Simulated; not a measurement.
Molecular dynamics of C$_{24}$H$_{11}$N$_{2}$ (part 1 of 2)

C$_{24}$H$_{11}$N$_{2}$ (slab, 37 atoms in the cell), computed with DFT PBEsol, scalar-relativistic, plane waves, PAW, PAW set soft_1, spin-polarised.

The input holds or restrains some coordinates. It belongs to a series of runs on one base structure; here: dynamics from the start.

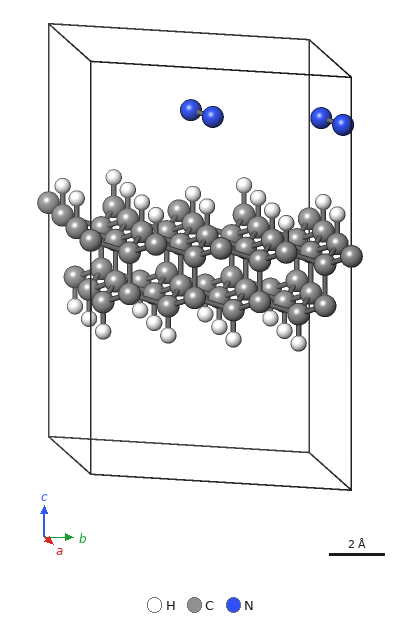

Figure 1. The input geometry (ball-and-stick view of the 1 × 2 repeat of the cell, with the vacuum cut short, seen slightly off an axis). An atom can appear more than once, as a periodic image.

**Results in brief**

```tsv
quantity	value
outcome	finished
mean temperature over the second half	1182 K
trajectory	210 steps, 105 fs
ensemble	nve
time step	0.5 fs
electrons treated	117
potential energy (free energy of the electrons) (last step)	−6848.8387 eV
Fermi energy (last step)	0.890 eV
net moment of the cell (last step)	1.00 μB
integrated absolute moment (last step)	1.12 μB
largest force (length of the vector) (last step), held atoms and coordinates included	2.303 eV/Å
hardware	2 threads of Arm Neoverse V2, 24 GiB of memory available, shared host
wall time	62 min (CPU time 2 h)
peak memory	1.4 GiB
```

**Remarks**

Warnings of the run: the PAW datasets were made with another functional. The input asks for low accuracy. The k-point mesh may be coarse for a cell of this size, so the results may not be converged. So short a trajectory is not equilibrated.

**Input file**
```yaml
accuracy: low
crystal:
  lattice:
    - [7.573114, 0.0, 0.0]
    - [2.524371, 4.372339, 0.0]
    - [0.0, 0.0, 19.776426]
  atoms:
    - { symbol: H, position: [0.1111111, 0.1666667, 0.0505653] }
    - { symbol: H, position: [0.4444444, 0.1666667, 0.0505653] }
    - { symbol: H, position: [0.7777778, 0.1666667, 0.0505653] }
    - { symbol: H, position: [0.1111111, 0.6666667, 0.0505653] }
    - { symbol: H, position: [0.4444444, 0.6666667, 0.0505653] }
    - { symbol: H, position: [0.7777778, 0.6666667, 0.0505653] }
    - { symbol: C, position: [0.1111111, 0.1666667, 0.106187] }
    - { symbol: C, position: [0.4444444, 0.1666667, 0.106187] }
    - { symbol: C, position: [0.7777778, 0.1666667, 0.106187] }
    - { symbol: C, position: [0.1111111, 0.6666667, 0.106187] }
    - { symbol: C, position: [0.4444444, 0.6666667, 0.106187] }
    - { symbol: C, position: [0.7777778, 0.6666667, 0.106187] }
    - { symbol: C, position: [-0.1111111, 0.3333333, 0.1322426] }
    - { symbol: C, position: [0.2222222, 0.3333333, 0.1322426] }
    - { symbol: C, position: [0.5555556, 0.3333333, 0.1322426] }
    - { symbol: C, position: [-0.1111111, 0.8333333, 0.1322426] }
    - { symbol: C, position: [0.2222222, 0.8333333, 0.1322426] }
    - { symbol: C, position: [0.5555556, 0.8333333, 0.1322426] }
    - { symbol: C, position: [-0.1111111, 0.3333333, 0.2104091] }
    - { symbol: C, position: [0.2222222, 0.3333333, 0.2104091] }
    - { symbol: C, position: [0.5555556, 0.3333333, 0.2104091] }
    - { symbol: C, position: [-0.1111111, 0.8333333, 0.2104091] }
    - { symbol: C, position: [0.2222222, 0.8333333, 0.2104091] }
    - { symbol: C, position: [0.5555556, 0.8333333, 0.2104091] }
    - { symbol: C, position: [0.0, 0.0, 0.2364647] }
    - { symbol: C, position: [0.3333333, 0.0, 0.2364647] }
    - { symbol: C, position: [0.6666667, 0.0, 0.2364647] }
    - { symbol: C, position: [0.0, 0.5, 0.2364647] }
    - { symbol: C, position: [0.3333333, 0.5, 0.2364647] }
    - { symbol: C, position: [0.6666667, 0.5, 0.2364647] }
    - { symbol: H, position: [0.3333333, 0.0, 0.2920864] }
    - { symbol: H, position: [0.6666667, 0.0, 0.2920864] }
    - { symbol: H, position: [0.0, 0.5, 0.2920864] }
    - { symbol: H, position: [0.3333333, 0.5, 0.2920864] }
    - { symbol: H, position: [0.6666667, 0.5, 0.2920864] }
    - { symbol: "N", position: [0.8408086, -0.0123033, 0.4740528], spin: 1.0 }
    - { symbol: "N", position: [0.7599953, -0.1538389, 0.4791093] }
magnetization:
  spin_polarized: true
basis:
  ecutwfc: 420.0
kpoints:
  mp_grid: { grid: [2, 2, 1] }
hamiltonian:
  xc: pbesol
  pseudopotentials: { kind: paw, paw: { folder: soft_1 } }
scf:
  occupations: { method: fermi_dirac, width: 0.02 }
  lower_state_search: "off"
md:
  timestep: 0.5
  n_steps: 210
  ensemble: nve
  initial_velocities: zero
  seed: 607995
  initial_site_velocities:
    - { site: 35, velocity: [0.0, 0.0, -0.058687] }
    - { site: 36, velocity: [0.0, 0.0, -0.058687] }
  constraints:
    - { sites: [0, 1, 2, 3, 4, 5, 6, 7, 8, 9, 10, 11, 12, 13, 14, 15, 16, 17] }
```

Command:
```bash
dft run input.yaml --threads 2 --pin off --max-ram 5120MiB --backend cpu --events-out ev --progress --plain --runs-dir out
```

**What the program printed**
```
Warning: md: disabling space-group detection — thermal motion breaks the input geometry's symmetry, so no spatial operation reduces the k-mesh or symmetrises the density; time reversal is kept, so that k and −k are solved as one point where they differ and the mesh holds both, and exact exchange and, on two spinor components, a DFT+U term hold to it where the run has them: on two components no moment then forms, and a state that bears one, which a typed moment (crystal.atoms[].spin; refused beside efield: under a hybrid functional) reaches, can lie lower, under hf by electronvolts; crystal.symmetry.detect: false (a key that needs symmetry detection or time reversal refuses this as the deck is read) with time_reversal: false beside it drops time reversal too
Warning: [file] the record states the generating functional pbe (its physics header spells it `PBE`), which answers neither for hamiltonian.xc's functional nor for the pbesol family's — results may be inconsistent (PPs are generated against a specific XC)
Warning: [file] the record states the generating functional pbe (its physics header spells it `PBE`), which answers neither for hamiltonian.xc's functional nor for the pbesol family's — results may be inconsistent (PPs are generated against a specific XC)
Warning: [file] the record states the generating functional pbe (its physics header spells it `PBE`), which answers neither for hamiltonian.xc's functional nor for the pbesol family's — results may be inconsistent (PPs are generated against a specific XC)
Engine: dft, aarch64-unknown-linux-gnu
Pseudopotentials: kind: paw
Pseudopotential: H, paw, valence charge 1, recommended cutoff 420 eV (normal), [file]
Pseudopotential: C, paw, valence charge 4, recommended cutoff 420 eV (normal), [file]
Pseudopotential: N, paw, valence charge 5, recommended cutoff 420 eV (normal), [file]
Functional definition: PBEsol
  exchange = pbesol_x
  correlation = pbesol_c
Crystal: 37 atoms, lattice volume = 654.841 Å³
Basis set: ecut = 420 eV, 12843 PW (Γ), exchange–correlation on 108×72×270 points (8 copies of the dense FFT grid, shifted against one another)
Bands: 96, of which v1, the nominal top of the filled ones, is band 59 counted from 1 (58 counted from 0)
Symmetry: 1 space group operations
k-points: 4
Non-local potential: H, projectors of the file, l = 0: 2, l = 1: 1
Non-local potential: C, projectors of the file, l = 0: 2, l = 1: 2, l = 2: 1
Non-local potential: N, projectors of the file, l = 0: 2, l = 1: 2, l = 2: 1
PAW form: soft (Blöchl's): semilocal exchange-correlation on the pseudo side does not see the compensation charge
PAW frozen core: C, regenerated for the run's functional, and the local potential with it (the file was generated under x = pbe(κ = 0.804, μ = 0.2195149727645171), c = pbe(β = 0.06672455060314922))
PAW frozen core: N, regenerated for the run's functional, and the local potential with it (the file was generated under x = pbe(κ = 0.804, μ = 0.2195149727645171), c = pbe(β = 0.06672455060314922))
PAW one-centre angular grid: H, 110 points (default); XC on 64 Gauss nodes
PAW one-centre angular grid: C, 110 points (default); XC on 64 Gauss nodes
PAW one-centre angular grid: N, 110 points (default); XC on 64 Gauss nodes
Starting moments: Σ|m| = 1 μB on 1 of 37 sites
Initial wavefunctions: pseudopotential atomic-orbital guess
Functional: x = pbesol(κ = 0.804, μ = 0.12345679012345678), c = pbesol(β = 0.046)
SCF iter   1: F=—  HF=-6862.930209 eV  |F-HF|=—  |Δ(HF+E_count)|=         —  Δρ=4.08e-2 (↑3.92e-2 ↓4.08e-2)  dr2=3.94e1  dr2_m=4.05e-1  M=0.001 μB ∫|m|=0.332 μB  β_m=0.30  ethr=3.10e-3  ⟨swp⟩=6.8  Hψ=4036  notcnv=0  defer=146
preconditioner: auto → LDOS  [metal: Δε(μ)=0.007 eV  Ē_g=16.700 eV  σ=0.020 eV  W_gap=0.09  n_scr=98 (ndim 8)  ℏωp=15.7 eV  f_vac=0.567  D(μ)=15.34/eV (n_scr^D=98)]
spin=Collinear: LDOS preconditioning applied to the charge; magnetization (m = ρ↑ − ρ↓) channel mixes plain (no charge-response kernel on spin).
SCF iter   2: F=—  HF=-6854.510851 eV  |F-HF|=—  |Δ(HF+E_count)|=    8.42e0  Δρ=2.66e-2 (↑2.58e-2 ↓2.66e-2)  dr2=1.67e1  dr2_m=2.21e-1  M=0.003 μB ∫|m|=0.274 μB  β_m=0.30  ethr=3.10e-3  ⟨swp⟩=3.0  Hψ=1429  notcnv=0  defer=246
SCF iter   3: F=—  HF=-6849.223467 eV  |F-HF|=—  |Δ(HF+E_count)|=    5.29e0  Δρ=9.52e-3 (↑9.52e-3 ↓8.76e-3)  dr2=2.10e0  dr2_m=1.20e-1  M=0.008 μB ∫|m|=0.240 μB  β_m=0.30  ethr=3.10e-3  ⟨swp⟩=4.1  Hψ=1656  notcnv=0  defer=254
SCF iter   4: F=—  HF=-6849.002279 eV  |F-HF|=—  |Δ(HF+E_count)|=   2.21e-1  Δρ=5.56e-3 (↑5.52e-3 ↓5.56e-3)  dr2=1.08e0  dr2_m=6.62e-2  M=0.022 μB ∫|m|=0.205 μB  β_m=0.30  ethr=1.79e-3  ⟨swp⟩=2.2  Hψ=933  notcnv=0  defer=254
SCF iter   5: F=—  HF=-6848.973998 eV  |F-HF|=—  |Δ(HF+E_count)|=   2.83e-2  Δρ=4.08e-3 (↑3.94e-3 ↓4.08e-3)  dr2=6.35e-1  dr2_m=3.85e-2  M=0.057 μB ∫|m|=0.209 μB  β_m=0.30  ethr=9.24e-4  ⟨swp⟩=2.0  Hψ=652  notcnv=0  defer=256
SCF iter   6: F=—  HF=-6848.966540 eV  |F-HF|=—  |Δ(HF+E_count)|=   7.46e-3  Δρ=4.03e-3 (↑2.62e-3 ↓4.03e-3)  dr2=3.97e-1  dr2_m=2.67e-2  M=0.144 μB ∫|m|=0.271 μB  β_m=0.30  ethr=5.43e-4  ⟨swp⟩=2.9  Hψ=866  notcnv=0  defer=248
SCF iter   7: F=—  HF=-6848.961260 eV  |F-HF|=—  |Δ(HF+E_count)|=   5.28e-3  Δρ=4.26e-3 (↑2.52e-3 ↓4.26e-3)  dr2=2.55e-1  dr2_m=4.00e-2  M=0.351 μB ∫|m|=0.457 μB  β_m=0.30  ethr=3.39e-4  ⟨swp⟩=2.5  Hψ=812  notcnv=0  defer=248
Mixer restart at iter 7: flushing history
spin-set hold released at iteration 7 (site moments contracting): the magnetisation degrees of freedom join the quasi-Newton model from the next iteration; the mixer history was flushed
SCF iter   8: F=—  HF=-6848.992701 eV  |F-HF|=—  |Δ(HF+E_count)|=   3.14e-2  Δρ=6.61e-3 (↑3.49e-3 ↓6.61e-3)  dr2=2.31e-1  dr2_m=1.40e-1  M=0.792 μB ∫|m|=0.881 μB  β_m=0.65  ethr=2.18e-4  ⟨swp⟩=2.0  Hψ=838  notcnv=0  defer=248
SCF iter   9: F=—  HF=-6849.118788 eV  |F-HF|=—  |Δ(HF+E_count)|=   1.26e-1  Δρ=6.40e-3 (↑3.37e-3 ↓6.40e-3)  dr2=2.05e-1  dr2_m=1.34e-1  M=1.000 μB ∫|m|=1.071 μB  β_m=0.20  ethr=1.98e-4  ⟨swp⟩=2.0  Hψ=611  notcnv=0  defer=248
SCF iter  10: F=—  HF=-6849.175232 eV  |F-HF|=—  |Δ(HF+E_count)|=   5.64e-2  Δρ=4.23e-3 (↑2.65e-3 ↓4.23e-3)  dr2=4.73e-2  dr2_m=6.59e-2  M=1.000 μB ∫|m|=1.075 μB  β_m=0.43  ethr=1.76e-4  ⟨swp⟩=3.6  Hψ=894  notcnv=0  defer=244
SCF iter  11: F=—  HF=-6849.275656 eV  |F-HF|=—  |Δ(HF+E_count)|=   1.00e-1  Δρ=1.02e-3 (↑1.02e-3 ↓8.45e-4)  dr2=2.57e-2  dr2_m=1.54e-3  M=1.000 μB ∫|m|=1.080 μB  β_m=0.45  ethr=4.04e-5  ⟨swp⟩=4.4  Hψ=1393  notcnv=0  defer=240
SCF iter  12: F=—  HF=-6849.271316 eV  |F-HF|=—  |Δ(HF+E_count)|=   4.34e-3  Δρ=6.58e-4 (↑6.58e-4 ↓3.45e-4)  dr2=3.30e-3  dr2_m=9.32e-4  M=1.000 μB ∫|m|=1.080 μB  β_m=0.52  ethr=2.19e-5  ⟨swp⟩=4.0  Hψ=1282  notcnv=0  defer=238
SCF iter  13: F=—  HF=-6849.268446 eV  |F-HF|=—  |Δ(HF+E_count)|=   2.87e-3  Δρ=6.42e-4 (↑6.42e-4 ↓5.86e-4)  dr2=2.27e-4  dr2_m=2.23e-3  M=1.000 μB ∫|m|=1.081 μB  β_m=0.52  ethr=2.82e-6  ⟨swp⟩=3.8  Hψ=1086  notcnv=0  defer=238
SCF iter  14: F=—  HF=-6849.270461 eV  |F-HF|=—  |Δ(HF+E_count)|=   2.02e-3  Δρ=4.32e-4 (↑3.91e-4 ↓4.32e-4)  dr2=1.20e-4  dr2_m=1.00e-3  M=1.000 μB ∫|m|=1.077 μB  β_m=0.55  ethr=1.94e-7  ⟨swp⟩=2.8  Hψ=1073  notcnv=0  defer=238
SCF iter  15: F=—  HF=-6849.271781 eV  |F-HF|=—  |Δ(HF+E_count)|=   1.32e-3  Δρ=2.23e-4 (↑2.07e-4 ↓2.23e-4)  dr2=1.30e-5  dr2_m=2.76e-4  M=1.000 μB ∫|m|=1.074 μB  β_m=0.64  ethr=1.02e-7  ⟨swp⟩=3.0  Hψ=1140  notcnv=0  defer=238
SCF iter  16: F=—  HF=-6849.272282 eV  |F-HF|=—  |Δ(HF+E_count)|=   5.02e-4  Δρ=6.91e-5 (↑6.91e-5 ↓6.75e-5)  dr2=8.27e-6  dr2_m=2.72e-5  M=1.000 μB ∫|m|=1.071 μB  β_m=0.70  ethr=1.11e-8  ⟨swp⟩=3.1  Hψ=1583  notcnv=0  defer=238
SCF iter  17: F=—  HF=-6849.272300 eV  |F-HF|=—  |Δ(HF+E_count)|=   1.81e-5  Δρ=1.63e-5 (↑1.63e-5 ↓1.31e-5)  dr2=4.25e-6  dr2_m=8.65e-7  M=1.000 μB ∫|m|=1.070 μB  β_m=0.64  ethr=7.07e-9  ⟨swp⟩=3.0  Hψ=1260  notcnv=0  defer=238
SCF iter  18: F=—  HF=-6849.272300 eV  |F-HF|=—  |Δ(HF+E_count)|=   2.46e-7  Δρ=7.55e-6 (↑4.98e-6 ↓7.55e-6)  dr2=5.61e-7  dr2_m=1.38e-7  M=1.000 μB ∫|m|=1.070 μB  β_m=0.65  ethr=3.63e-9  ⟨swp⟩=2.0  Hψ=1037  notcnv=0  defer=238
SCF iter  19: F=—  HF=-6849.272300 eV  |F-HF|=—  |Δ(HF+E_count)|=   2.12e-7  Δρ=3.17e-6 (↑3.17e-6 ↓2.16e-6)  dr2=1.46e-7  dr2_m=2.79e-8  M=1.000 μB ∫|m|=1.069 μB  β_m=0.62  ethr=4.79e-10  ⟨swp⟩=2.0  Hψ=956  notcnv=0  defer=238
iter 20 did not close the SCF: its close was put off for a magnetic moment that had not settled (scf_convergence_deferred on its scf_iter line)
SCF iter  20: F=-6849.272300 eV  HF=-6849.272300 eV  |F-HF|=4.65e-8  |Δ(HF+E_count)|=   4.96e-8  Δρ=1.60e-6 (↑1.60e-6 ↓1.39e-6)  dr2=9.25e-8  dr2_m=4.95e-9  M=1.000 μB ∫|m|=1.069 μB  β_m=0.52  ethr=8.55e-11  ⟨swp⟩=4.1  Hψ=2144  notcnv=0
iter 21 did not close the SCF: its close was put off for a magnetic moment that had not settled (scf_convergence_deferred on its scf_iter line)
SCF iter  21: F=-6849.272300 eV  HF=-6849.272300 eV  |F-HF|=7.25e-9  |Δ(HF+E_count)|=   6.09e-9  Δρ=1.37e-6 (↑9.32e-7 ↓1.37e-6)  dr2=2.86e-8  dr2_m=2.50e-9  M=1.000 μB ∫|m|=1.069 μB  β_m=0.45  ethr=7.91e-11  ⟨swp⟩=2.0  Hψ=2019  notcnv=0
SCF iter  22: F=-6849.272300 eV  HF=-6849.272300 eV  |F-HF|=3.81e-9  |Δ(HF+E_count)|=   8.20e-9  Δρ=4.59e-7 (↑4.59e-7 ↓4.28e-7)  dr2=1.70e-9  dr2_m=9.38e-10  M=1.000 μB ∫|m|=1.069 μB  ethr=2.44e-11  ⟨swp⟩=1.5  Hψ=1741  notcnv=0
SCF 1 converged in 22 iterations: F = -6849.272300 eV  dr2 = 1.70e-9
  greatest PAW one-centre occupation: 0.853 electrons in one spin orbital (limit 2), on the N atom at site 35 (counted from 0), in its partial waves of l = 0
[...]
md step     0: t =     0.00 fs  T =  2035.9 K  F+E_penalty+E_count = -6849.27230021 eV  E_kin = 4.999973 eV  conserved = -6844.27232730 eV  (22 SCF iters)
Initial density: handed on by an earlier stage of this run
Starting moments: Σ|m| = 1 μB on 1 of 37 sites; this step starts from the density that it was given
Initial wavefunctions: those handed on with the density
preconditioner: auto → Resta (q_TF=auto, 2.048 Å⁻¹)  ε∞=2.1  [insulator: Δε(μ)=1.032 eV  Ē_g=14.846 eV  σ=0.020 eV  W_gap=1.00  n_scr=98 (ndim 8)  ℏωp=15.7 eV  f_vac=0.602  D(μ)=0.00/eV (n_scr^D=0)  ε∞_Penn≈2.1  vacuum switching on, ρ_ref=1.6e-2 e/Å³]
spin=Collinear: Resta preconditioning applied to the charge; magnetization (m = ρ↑ − ρ↓) channel mixes plain (no charge-response kernel on spin).
md step     1: t =     0.50 fs  T =  2040.3 K  F+E_penalty+E_count = -6849.28314758 eV  E_kin = 5.010741 eV  conserved = -6844.27240671 eV  (8 SCF iters)
[... from here on the SCF iterations and repeated set-up lines of each step are left out, up to the last step ...]
md step     2: t =     1.00 fs  T =  2052.8 K  F+E_penalty+E_count = -6849.31415439 eV  E_kin = 5.041518 eV  conserved = -6844.27263679 eV  (8 SCF iters)
md step     3: t =     1.50 fs  T =  2072.0 K  F+E_penalty+E_count = -6849.36167258 eV  E_kin = 5.088677 eV  conserved = -6844.27299555 eV  (8 SCF iters)
md step     4: t =     2.00 fs  T =  2095.6 K  F+E_penalty+E_count = -6849.42003796 eV  E_kin = 5.146591 eV  conserved = -6844.27344731 eV  (8 SCF iters)
md step     5: t =     2.50 fs  T =  2120.7 K  F+E_penalty+E_count = -6849.48217057 eV  E_kin = 5.208228 eV  conserved = -6844.27394254 eV  (8 SCF iters)
md step     6: t =     3.00 fs  T =  2144.2 K  F+E_penalty+E_count = -6849.54039647 eV  E_kin = 5.265979 eV  conserved = -6844.27441774 eV  (8 SCF iters)
md step     7: t =     3.50 fs  T =  2163.2 K  F+E_penalty+E_count = -6849.58748657 eV  E_kin = 5.312690 eV  conserved = -6844.27479642 eV  (8 SCF iters)
md step     8: t =     4.00 fs  T =  2175.5 K  F+E_penalty+E_count = -6849.61787943 eV  E_kin = 5.342884 eV  conserved = -6844.27499567 eV  (8 SCF iters)
md step     9: t =     4.50 fs  T =  2180.0 K  F+E_penalty+E_count = -6849.62895860 eV  E_kin = 5.354014 eV  conserved = -6844.27494437 eV  (8 SCF iters)
md step    10: t =     5.00 fs  T =  2177.4 K  F+E_penalty+E_count = -6849.62208762 eV  E_kin = 5.347473 eV  conserved = -6844.27461447 eV  (8 SCF iters)
md step    11: t =     5.50 fs  T =  2169.8 K  F+E_penalty+E_count = -6849.60293411 eV  E_kin = 5.328879 eV  conserved = -6844.27405536 eV  (8 SCF iters)
md step    12: t =     6.00 fs  T =  2161.0 K  F+E_penalty+E_count = -6849.58059224 eV  E_kin = 5.307183 eV  conserved = -6844.27340905 eV  (8 SCF iters)
md step    13: t =     6.50 fs  T =  2155.0 K  F+E_penalty+E_count = -6849.56532059 eV  E_kin = 5.292439 eV  conserved = -6844.27288174 eV  (8 SCF iters)
md step    14: t =     7.00 fs  T =  2155.1 K  F+E_penalty+E_count = -6849.56536863 eV  E_kin = 5.292702 eV  conserved = -6844.27266668 eV  (8 SCF iters)
md step    15: t =     7.50 fs  T =  2162.6 K  F+E_penalty+E_count = -6849.58405659 eV  E_kin = 5.311204 eV  conserved = -6844.27285254 eV  (8 SCF iters)
md step    16: t =     8.00 fs  T =  2176.4 K  F+E_penalty+E_count = -6849.61845152 eV  E_kin = 5.345076 eV  conserved = -6844.27337537 eV  (8 SCF iters)
md step    17: t =     8.50 fs  T =  2193.2 K  F+E_penalty+E_count = -6849.66033424 eV  E_kin = 5.386285 eV  conserved = -6844.27404905 eV  (8 SCF iters)
md step    18: t =     9.00 fs  T =  2208.7 K  F+E_penalty+E_count = -6849.69901198 eV  E_kin = 5.424358 eV  conserved = -6844.27465384 eV  (8 SCF iters)
md step    19: t =     9.50 fs  T =  2219.0 K  F+E_penalty+E_count = -6849.72467865 eV  E_kin = 5.449652 eV  conserved = -6844.27502651 eV  (9 SCF iters)
md step    20: t =    10.00 fs  T =  2221.5 K  F+E_penalty+E_count = -6849.73098549 eV  E_kin = 5.455882 eV  conserved = -6844.27510379 eV  (9 SCF iters)
md step    21: t =    10.50 fs  T =  2215.5 K  F+E_penalty+E_count = -6849.71612110 eV  E_kin = 5.441206 eV  conserved = -6844.27491470 eV  (9 SCF iters)
md step    22: t =    11.00 fs  T =  2202.0 K  F+E_penalty+E_count = -6849.68246650 eV  E_kin = 5.407922 eV  conserved = -6844.27454401 eV  (9 SCF iters)
md step    23: t =    11.50 fs  T =  2183.0 K  F+E_penalty+E_count = -6849.63536008 eV  E_kin = 5.361269 eV  conserved = -6844.27409090 eV  (9 SCF iters)
md step    24: t =    12.00 fs  T =  2161.3 K  F+E_penalty+E_count = -6849.58158761 eV  E_kin = 5.307947 eV  conserved = -6844.27364032 eV  (9 SCF iters)
md step    25: t =    12.50 fs  T =  2139.6 K  F+E_penalty+E_count = -6849.52804760 eV  E_kin = 5.254797 eV  conserved = -6844.27325028 eV  (9 SCF iters)
md step    26: t =    13.00 fs  T =  2120.5 K  F+E_penalty+E_count = -6849.48080603 eV  E_kin = 5.207854 eV  conserved = -6844.27295196 eV  (9 SCF iters)
md step    27: t =    13.50 fs  T =  2105.8 K  F+E_penalty+E_count = -6849.44455865 eV  E_kin = 5.171802 eV  conserved = -6844.27275683 eV  (9 SCF iters)
md step    28: t =    14.00 fs  T =  2096.8 K  F+E_penalty+E_count = -6849.42240331 eV  E_kin = 5.149737 eV  conserved = -6844.27266598 eV  (9 SCF iters)
md step    29: t =    14.50 fs  T =  2094.2 K  F+E_penalty+E_count = -6849.41578818 eV  E_kin = 5.143111 eV  conserved = -6844.27267756 eV  (9 SCF iters)
md step    30: t =    15.00 fs  T =  2097.7 K  F+E_penalty+E_count = -6849.42452427 eV  E_kin = 5.151734 eV  conserved = -6844.27279041 eV  (9 SCF iters)
md step    31: t =    15.50 fs  T =  2106.6 K  F+E_penalty+E_count = -6849.44680722 eV  E_kin = 5.173804 eV  conserved = -6844.27300321 eV  (9 SCF iters)
```
